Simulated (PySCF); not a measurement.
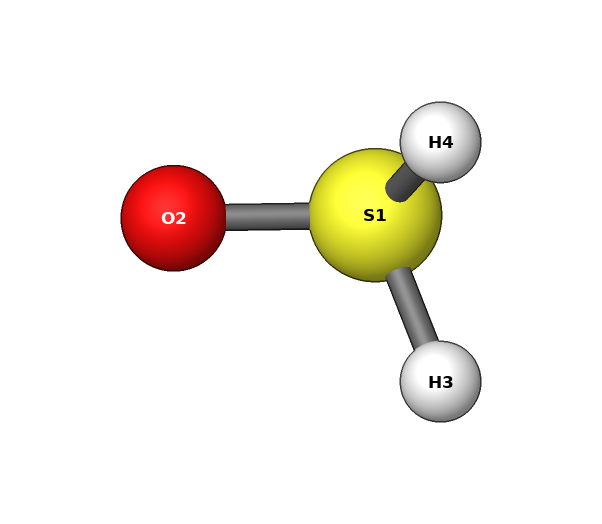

The questions are on atomic polar tensor charges. The geometry was computed by an optimisation with PBE0/def2-TZVP. Method: RKS-based PBE0, S def2-TZVP, O def2-TZVP, H def2-TZVP; non-relativistic; density fitting (PySCF 2.14.0).

Give the atomic polar tensor charges atom by atom.

```json
{"atom": "S1", "value (e)": "0.85"}
{"atom": "O2", "value (e)": "−0.66"}
{"atom": "H3", "value (e)": "−0.09"}
{"atom": "H4", "value (e)": "−0.09"}
```

The PySCF run behind this (4 atoms in its input) took 31 s on 2 threads of Intel Xeon Platinum 8259CL (Skylake/Cascade Lake). The host was shared, so the time is rough.
